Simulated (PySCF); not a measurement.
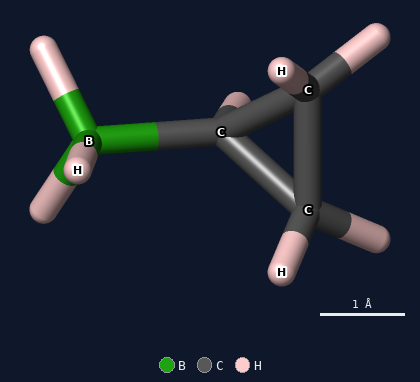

Fig. 1: The structure as given in the input (stick view, seen at a tilt).

# Excited-state calculation, with input and output: C3H8B (charge −1)

C3H8B, charge −1, SMILES [BH3-]C1CC1, computed with TDDFT HCTH407/pcSseg-2, vertical, gas phase, core orbitals frozen in the response (PySCF 2.14.0).

Some settings of this run were made unusual or wrong on purpose. The geometry comes from this level: GFN2-xTB.

## Input file
```
{"job": {"kind": "uv", "xc": "HCTH407", "basis": "pcSseg-2", "nstates": 6, "ntriplets": 5, "tda": false, "scf": {"conv": 1e-15, "max_cycle": 69}}, "charge": -1, "multiplicity": 1}
B      1.563793     0.175873     0.111817
C      0.089484    -0.209979    -0.477744
C     -1.019399    -0.727305     0.391504
C     -1.127447     0.633047    -0.230272
H      2.250850    -0.838665     0.183852
H      1.466879     0.679825     1.222778
H      2.110774     0.968660    -0.648514
H      0.099553    -0.663834    -1.472681
H     -1.688631    -1.506676     0.029762
H     -0.846907    -0.782257     1.458866
H     -1.870019     0.776709    -1.013960
H     -1.027733     1.493915     0.418565
```

The first line tells a small driver script what to run in PySCF; the rest is the geometry in Å.

Run on 1 CPU thread, shared host.

Launch command:
```bash
OMP_NUM_THREADS=1 python <driver script> task.json out
```

## The program's output
```
final grid: 87808 points
cycle   1  E = -143.8603804458  dE =  1.802e-01  |g| = 6.991e-01  |ddm| = 2.213e+00
cycle   2  E = -143.3261807640  dE =  5.342e-01  |g| = 1.459e+00  |ddm| = 9.707e+00
cycle   3  E = -144.0362611697  dE = -7.101e-01  |g| = 1.404e-01  |ddm| = 9.295e+00
cycle   4  E = -144.0394340842  dE = -3.173e-03  |g| = 8.882e-02  |ddm| = 2.635e-01
cycle   5  E = -144.0413802248  dE = -1.946e-03  |g| = 1.455e-02  |ddm| = 1.185e-01
cycle   6  E = -144.0414199741  dE = -3.975e-05  |g| = 6.295e-03  |ddm| = 2.719e-02
cycle   7  E = -144.0414321958  dE = -1.222e-05  |g| = 1.569e-03  |ddm| = 9.156e-03
cycle   8  E = -144.0414328500  dE = -6.542e-07  |g| = 3.778e-04  |ddm| = 2.454e-03
cycle   9  E = -144.0414328936  dE = -4.361e-08  |g| = 4.630e-05  |ddm| = 9.594e-04
cycle  10  E = -144.0414328943  dE = -7.381e-10  |g| = 6.881e-06  |ddm| = 1.352e-04
cycle  11  E = -144.0414328944  dE = -1.529e-11  |g| = 1.613e-06  |ddm| = 1.277e-05
cycle  12  E = -144.0414328944  dE = -8.527e-13  |g| = 3.039e-07  |ddm| = 3.580e-06
cycle  13  E = -144.0414328944  dE = -6.253e-13  |g| = 2.092e-07  |ddm| = 6.768e-07
cycle  14  E = -144.0414328944  dE =  7.390e-13  |g| = 6.498e-08  |ddm| = 2.540e-07
cycle  15  E = -144.0414328944  dE = -5.684e-13  |g| = 1.118e-08  |ddm| = 6.405e-08
cycle  16  E = -144.0414328944  dE =  7.390e-13  |g| = 9.592e-09  |ddm| = 1.145e-08
cycle  17  E = -144.0414328944  dE = -7.390e-13  |g| = 8.656e-09  |ddm| = 5.730e-09
cycle  18  E = -144.0414328944  dE =  2.842e-13  |g| = 6.255e-09  |ddm| = 5.812e-09
cycle  19  E = -144.0414328944  dE =  3.979e-13  |g| = 6.881e-09  |ddm| = 5.270e-09
cycle  20  E = -144.0414328944  dE =  1.137e-13  |g| = 8.981e-09  |ddm| = 6.179e-09
cycle  21  E = -144.0414328944  dE =  0.000e+00  |g| = 5.834e-09  |ddm| = 6.266e-09
converged SCF energy = -144.0414328944

Static polarisability (au): isotropic 70.216, principal 63.608 67.391 79.649

Singlet excitations
state   eV       nm        f      main configurations
  1   4.2193    293.9   0.01425   H->L 1.00
  2   4.5166    274.5   0.02781   H-1->L 0.99
  3   4.7914    258.8   0.00434   H-2->L 1.00
  4   4.9403    251.0   0.01160   H->L+1 1.00
  5   5.0229    246.8   0.03531   H->L+2 0.98
  6   5.2529    236.0   0.00777   H-1->L+1 0.97

Triplet excitations (Tamm-Dancoff, eV): 4.2653 4.5671 4.9090 5.0068 5.0827
```

## Outcome

- outcome: converged
- total energy: −144.041433 hartree
- HOMO: −0.75 eV
- LUMO: 3.46 eV
- mean polarisability: 70.22 a.u.
- lowest singlet excitation: 4.22 eV
- wall time: 2 min
- peak memory: 0.68 GiB

Some settings of this run were drawn to be unusual or wrong. It converged; results that depend on the unusual settings are not reference values. The basis has no diffuse functions, and an anion's excited states can lie above the energy that detaches an electron; such roots aren't bound states.

Hardware used: one thread of AMD EPYC 7571. The machine was shared with other jobs.
